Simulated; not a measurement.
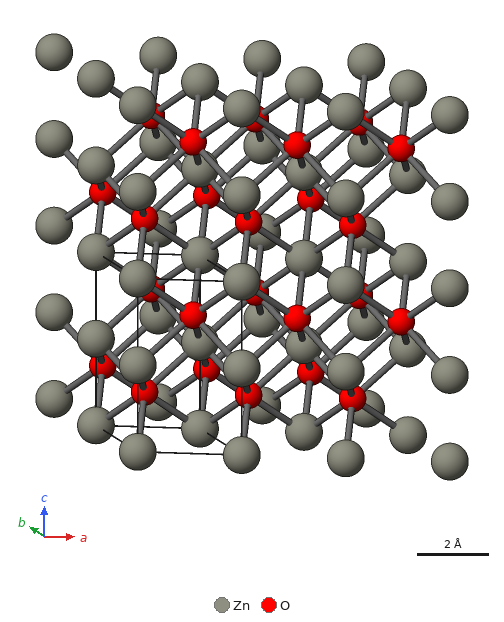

Fig. 1: The input geometry (ball-and-stick view of the cell of the calculation, repeated 3 × 2 × 2, seen slightly off an axis). Near neighbours in the crystal (not all of them lie inside the picture): Zn has 6 O at 2.14 Å; O has 6 Zn at 2.14 Å.

**Single-point calculation, with input and output: ZnO (part 1 of 2)**

- system: ZnO (P6₃/mmc, 4 atoms in the cell)
- method: DFT, HSE06, plane waves, PAW, no spin polarisation (unnamed code)

The structure was built on a prototype by a generator. The geometry comes from this level: r2SCAN.

Input
```yaml
crystal:
  lattice:
    - [2.9768605371, 0.0, 0.0]
    - [-1.4884302686, 2.5780368486, 0.0]
    - [0.0, 0.0, 5.1256341757]
  atoms:
    - { symbol: Zn, position: [0.0, 0.0, 0.0] }
    - { symbol: Zn, position: [0.0, 0.0, 0.5] }
    - { symbol: O, position: [0.3333333333, 0.6666666667, 0.25] }
    - { symbol: O, position: [0.6666666667, 0.3333333333, 0.75] }
kpoints:
  mp_grid: { grid: [6, 6, 4] }
  band_path:
    path:
      - [0.0, 0.0, 0.0]
      - [0.5, 0.0, 0.0]
      - [0.3333333333, 0.3333333333, 0.0]
      - [0.0, 0.0, 0.5]
      - [0.5, 0.0, 0.5]
      - [0.3333333333, 0.3333333333, 0.5]
    npoints: 1
hamiltonian:
  xc: hse06
scf:
  occupations: { method: fixed }
  n_extra_bands: 5
output:
  forces: true
  stress: true
  eigenvalues: true
  write_density: true
  write_potential: true
  elf: true
  volumetric_format: npy
```

Run on 4 threads of Intel Xeon (Sapphire Rapids), 16 GiB of memory available, shared host.

Run as:
```bash
dft run input.yaml --threads 4 --pin off --max-ram 5529MiB --backend cpu --events-out ev --progress --plain --runs-dir out
```

Log
```
Warning: output.stress: scf.convergence.dr2_threshold = 1e-7 eV (the SCF's general default) is looser than the 4e-10 eV advised for a printed stress (1e-10 eV for each atom of the cell: 4). What an SCF threshold leaves in a stress goes as its square root, and in the free energy as the threshold itself, and one threshold admits the most on a small cell: of the crystals measured, under no hybrid functional and no lock of the moments, on runs that ended without the residual-converged pass, on stresses that held no estimate of that error, the worst erred by over 100 MPa in a component at 1e-7 eV an atom and by under 5 at 1e-10. Set scf.convergence.dr2_threshold to 4e-10 eV or tighter. The threshold is an SCF's pass mark: one that does not reach it within its budget of iterations ends unconverged, or closes short of it on a stop that the run arms, and scf.convergence.dr2_threshold's page says what that costs each kind of run
Warning: output.stress: scf.exx.energy_threshold = 1e-6 eV is looser than the 4e-8 eV advised for a stress under a hybrid functional (1e-8 eV for each atom of the cell: 4). Every SCF of the exchange loop can meet its threshold on dr2 while the loop round them stops early: no threshold on dr2 bounds what that leaves in the stress. Set scf.exx.energy_threshold to 4e-8 eV or tighter. The threshold is the loop's pass mark: a loop that does not reach it within its budget of cycles ends unconverged, and scf.exx.energy_threshold's page has the law
scf.n_extra_bands = 5 over 18 filled bands (N_el = 36.0): the run solves 23 bands
Engine: dft, x86_64-unknown-linux-gnu
Pseudopotentials: kind: paw
Pseudopotential: Zn, paw, valence charge 12, recommended cutoff 420 eV (normal), Zn.paw
Pseudopotential: O, paw, valence charge 6, recommended cutoff 420 eV (normal), O.paw
Functional definition: HSE06
  parameter a = 0.25
  parameter omega = 0.11/bohr
  exchange = pbe_x - a*pbe_x_sr(omega) + a*exact_x_sr(omega)
  correlation = pbe_c
davidson cushion auto → on  (no smearing: the cushion is to keep the highest requested band from converging to the state above it; pin scf.eigensolver.cushion to override)
Crystal: 4 atoms, lattice volume = 39.336 Å³
Basis set: ecut = 420 eV, 749 PW (Γ), exchange–correlation on 40×40×72 points (8 copies of the dense FFT grid, shifted against one another)
Bands: 23, of which v1, the nominal top of the filled ones, is band 18 counted from 1 (17 counted from 0)
Symmetry: 24 space group operations
Space group: P63/mmc (ITA 194), of the structure as read, at distance tolerance 3.4e-5 Å
k-points: 21 of 144
Non-local potential: Zn, projectors of the file, l = 0: 2, l = 1: 2, l = 2: 3, l = 3: 1
Non-local potential: O, projectors of the file, l = 0: 2, l = 1: 2, l = 2: 1
PAW form: soft (Blöchl's): semilocal exchange-correlation on the pseudo side does not see the compensation charge
PAW frozen core: Zn, regenerated for the run's functional, and the local potential with it (the file was generated under x = pbe(κ = 0.804, μ = 0.2195149727645171), c = pbe(β = 0.06672455060314922))
PAW frozen core: O, regenerated for the run's functional, and the local potential with it (the file was generated under x = pbe(κ = 0.804, μ = 0.2195149727645171), c = pbe(β = 0.06672455060314922))
PAW one-centre angular grid: Zn, 590 points (default); XC on 64 Gauss nodes
PAW one-centre angular grid: O, 110 points (default); XC on 96 Gauss nodes
Initial density: superposition of atomic densities (neutral atoms: chi_scale 0, normalization atom), corrected by the library's trained network
Initial wavefunctions: pseudopotential atomic-orbital guess
Functional: x = pbe(κ = 0.804, μ = 0.2195149727645171), c = pbe(β = 0.06672455060314922), warm-up for x = pbe(κ = 0.804, μ = 0.2195149727645171) + 0.25 (exact − pbe) at short range (hse, ω = 0.20786987370883472 Å⁻¹), c = pbe(β = 0.06672455060314922); HSE06 as pw.x's `hse` composes it (authors' and Libxc's form: `xc: wpbeh`)
SCF iter   1: F=—  HF=-7772.735511 eV  |F-HF|=—  |Δ(HF+E_count)|=         —  Δρ=3.50e-3  dr2=2.92e-3  ethr=1.77e-3  ⟨swp⟩=8.7  Hψ=2331  notcnv=0
preconditioner: auto → none  [insulator: Δε(μ)=0.769 eV  Ē_g=14.206 eV  n_scr=10 (ndim 8)  ℏωp=35.5 eV  f_vac=0.000]
SCF iter   2: F=—  HF=-7772.735361 eV  |F-HF|=—  |Δ(HF+E_count)|=   1.50e-4  Δρ=1.97e-3  dr2=8.92e-4  ethr=8.11e-6  ⟨swp⟩=4.2  Hψ=1830  notcnv=0  defer=1
iter 3 solved again at ethr=1.44e-7 eV; its pass at ethr=2.48e-6 eV (dr2=5.20e-5 eV) is discarded
SCF iter   3: F=-7772.734993 eV  HF=-7772.734955 eV  |F-HF|=3.79e-5  |Δ(HF+E_count)|=   4.06e-4  Δρ=4.69e-4  dr2=5.20e-5  ethr=1.44e-7  ⟨swp⟩=2.0  Hψ=2558  notcnv=0
SCF 1 stopped early in 3 iterations: F = -7772.734993 eV  dr2 = 5.20e-5
  greatest PAW one-centre occupation: 0.993 electrons in one spin orbital (limit 2), on the Zn atom at site 0 (counted from 0), in its partial waves of l = 2
Initial density: handed on by an earlier stage of this run
Initial wavefunctions: those handed on with the density
Functional: x = pbe(κ = 0.804, μ = 0.2195149727645171) + 0.25 (exact − pbe) at short range (hse, ω = 0.20786987370883472 Å⁻¹), c = pbe(β = 0.06672455060314922); HSE06 as pw.x's `hse` composes it (authors' and Libxc's form: `xc: wpbeh`)
Exchange kernel: α = 0.2500, screened, ω = 0.2079 Å⁻¹, Wigner–Seitz truncation, v(0) = 1041.9741 eV·Å³, q-mesh 6×6×4, nearest image of the exchange supercell L = 17.86 Å, pair-density grid 18×18×30, without the augmentation charges, whose exchange is taken in its separable form by FFT convolution over the k-point mesh (sized by the pseudopotential files, 18×18×36 at the most), smooth part of the exact exchange by density-matrix convolution
Frozen-core exchange: fock
SCF iter   1: F=—  HF=-7772.526842 eV  |F-HF|=—  |Δ(HF+E_count)|=         —  Δρ=2.77e-2  dr2=1.47e-1  ethr=1.44e-6  ⟨swp⟩=6.3  Hψ=2563  notcnv=0
preconditioner: auto → none  [insulator: Δε(μ)=2.477 eV  Ē_g=17.298 eV  n_scr=10 (ndim 8)  ℏωp=35.5 eV  f_vac=0.000]
SCF iter   2: F=—  HF=-7772.477873 eV  |F-HF|=—  |Δ(HF+E_count)|=   4.90e-2  Δρ=4.36e-3  dr2=7.81e-3  ethr=1.44e-6  ⟨swp⟩=4.7  Hψ=2046  notcnv=0
SCF iter   3: F=—  HF=-7772.497850 eV  |F-HF|=—  |Δ(HF+E_count)|=   2.00e-2  Δρ=6.60e-3  dr2=7.67e-3  ethr=1.44e-6  ⟨swp⟩=4.0  Hψ=1983  notcnv=0
SCF iter   4: F=—  HF=-7772.496638 eV  |F-HF|=—  |Δ(HF+E_count)|=   1.21e-3  Δρ=2.41e-3  dr2=9.16e-4  ethr=1.44e-6  ⟨swp⟩=4.0  Hψ=1517  notcnv=0
SCF iter   5: F=—  HF=-7772.497599 eV  |F-HF|=—  |Δ(HF+E_count)|=   9.61e-4  Δρ=9.36e-4  dr2=2.18e-4  ethr=1.44e-6  ⟨swp⟩=3.0  Hψ=1139  notcnv=0
SCF iter   6: F=—  HF=-7772.497525 eV  |F-HF|=—  |Δ(HF+E_count)|=   7.42e-5  Δρ=4.71e-4  dr2=8.04e-5  ethr=5.83e-7  ⟨swp⟩=3.0  Hψ=1542  notcnv=0
SCF iter   7: F=-7772.497502 eV  HF=-7772.497502 eV  |F-HF|=6.26e-7  |Δ(HF+E_count)|=   2.30e-5  Δρ=5.25e-5  dr2=8.36e-6  ethr=2.01e-7  ⟨swp⟩=3.0  Hψ=1203  notcnv=0
SCF 2 stopped early in 7 iterations: F = -7772.497502 eV  dr2 = 8.36e-6
  greatest PAW one-centre occupation: 0.994 electrons in one spin orbital (limit 2), on the Zn atom at site 0 (counted from 0), in its partial waves of l = 2
hybrid outer 1: dexx = +2.675e-2 eV, tail = 1.17e-4 eV
Exchange kernel: α = 0.2500, screened, ω = 0.2079 Å⁻¹, Wigner–Seitz truncation, v(0) = 1041.9741 eV·Å³, q-mesh 6×6×4, nearest image of the exchange supercell L = 17.86 Å, pair-density grid 18×18×30, without the augmentation charges, whose exchange is taken in its separable form by FFT convolution over the k-point mesh (sized by the pseudopotential files, 18×18×36 at the most), smooth part of the exact exchange by density-matrix convolution
Frozen-core exchange: fock
SCF iter   1: F=—  HF=-7772.496018 eV  |F-HF|=—  |Δ(HF+E_count)|=         —  Δρ=1.79e-4  dr2=8.80e-6  ethr=1.62e-6  ⟨swp⟩=2.9  Hψ=1108  notcnv=0
preconditioner: auto → none  [insulator: Δε(μ)=2.498 eV  Ē_g=17.101 eV  n_scr=10 (ndim 8)  ℏωp=35.5 eV  f_vac=0.000]
SCF iter   2: F=—  HF=-7772.496019 eV  |F-HF|=—  |Δ(HF+E_count)|=   1.05e-6  Δρ=3.50e-5  dr2=5.28e-7  ethr=1.75e-8  ⟨swp⟩=4.0  Hψ=1657  notcnv=0
SCF iter   3: F=—  HF=-7772.496021 eV  |F-HF|=—  |Δ(HF+E_count)|=   1.92e-6  Δρ=1.67e-5  dr2=8.95e-8  ethr=4.96e-10  ⟨swp⟩=4.2  Hψ=1770  notcnv=0
SCF iter   4: F=-7772.496021 eV  HF=-7772.496021 eV  |F-HF|=2.44e-10  |Δ(HF+E_count)|=   1.84e-8  Δρ=3.49e-6  dr2=6.36e-9  ethr=1.77e-10  ⟨swp⟩=3.0  Hψ=1296  notcnv=0
SCF 3 converged in 4 iterations: F = -7772.496021 eV  dr2 = 6.36e-9
  Residual-converged pass: ⟨swp⟩=3.1  Hψ=1084  notcnv=0  max |occ|·‖R‖ = 2.4e-6 eV (tolerance 2.4e-6 eV)  dr2=6.32e-9  dr2_onsite=1.63e-9  max |Δocc| = 0.0e0
```

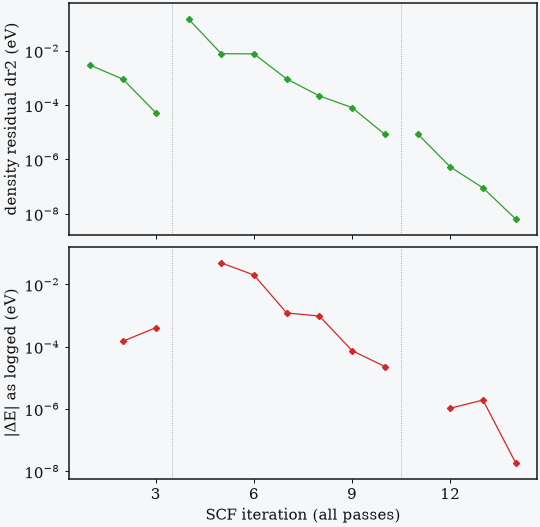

Fig. 2: Convergence of the self-consistent field: density residual dr2 and size of the energy change against the SCF iteration. The run starts with a semilocal functional; after that each stretch between dotted lines is one SCF of the hybrid functional between two exact rebuilds of the exchange operator by the outer loop. Early passes are stopped at a loose threshold. The passes take 3, 7 and 4 iterations.

```
hybrid outer 2: dexx = +1.829e-6 eV, tail = 4.80e-8 eV, Δε = 8.94e-3 eV (about 2.34e-4 eV left of the loop's levels)
NSCF: frozen V_eff on 6 k-points
hybrid SCF converged: 2 outer / 11 inner (+3 warm-up), last move |dexx| = 1.83e-6 eV, tail = 4.80e-8 eV
Stability not checked: this state was not tested for a lower state beside it, because the functional holds exact exchange (a hybrid, or Hartree-Fock), whose exchange loop this test does not read (fock_operator; see scf.lower_state_search)
Free energy (F): -7772.496021 eV
Frozen-core exchange: fock
Harris-Foulkes:  -7772.496021 eV  (|F-HF|=2.44e-10)
Internal energy: -7772.496021 eV  (E = F + TS)
E sigma→0 (E₀):  -7772.496021 eV
Fermi energy:    8.683759 eV
--- Per-component energies (eV) ---
  E_band       = 79.378605
  E_kinetic    = 614.160947
  E_local      = -3483.176822  (includes V_loc(G=0)·N_el)
  E_nonlocal   = 1344.670359
  E_hartree    = 1439.436262
  E_xc         = -334.285942
  E_vxc        = -231.182315  (∫ρ·V_xc dr)
  E_exx        = -122.805850  (= α·E_x^exact, valence–valence)
  E_paw        = -3953.954639  (= ΣΔE_a)
  E_vpaw       = -798.356260  (= ΣTr[D̂ρ^β])
  E_aug_tail   = 0.003925  (compensation charges beyond the density's cutoff)
  E_ewald      = -3277.772276
  E_core_change = 1.228014  (= ΣΔE_core)
  E_smearing   = -0.000000  (= −TS)
  E_closure    = 0.000002  (closes the sum)
  Σ components = -7772.496021   (vs F -7772.496021, Δ=0.00e0)
--- Forces (eV/Å), atoms counted from 1 ---
  atom   1  Zn     0.00000000    -0.00000000    -0.00000000
  atom   2  Zn    -0.00000000     0.00000000     0.00000000
  atom   3  O     -0.00000000    -0.00000000     0.00000000
  atom   4  O      0.00000000     0.00000000    -0.00000000
  max |Σ_I F_I| component: 1.31e-30 eV/Å
--- Stress (GPa, compression-positive) ---
        0.644584       0.000000       0.000000
        0.000000       0.644584       0.000000
        0.000000       0.000000       1.383232
  P = ⅓ Tr σ = 0.8908 GPa (8.908 kbar)
--- Band table (eV; the first three rows and the last of 21) ---
  k-point 0: bands = ["-11.3187", "-10.0529", "0.7475", "1.6530", "1.6530", "1.8009", "2.4639", "2.4639", "2.4930", "2.4930", "2.9114", "2.9114", "4.3228", "7.1934", "7.5852", "7.5852", "8.6838", "8.6838", "11.1813", "16.1454", "19.8021", "24.9431", "24.9431"]
```

The HSE06 single point behind this (4 atoms in its input) took 23 s on 4 threads of Intel Xeon Platinum 8488C (Sapphire Rapids). The machine was shared, so the time is rough. The unnamed code was a development build.
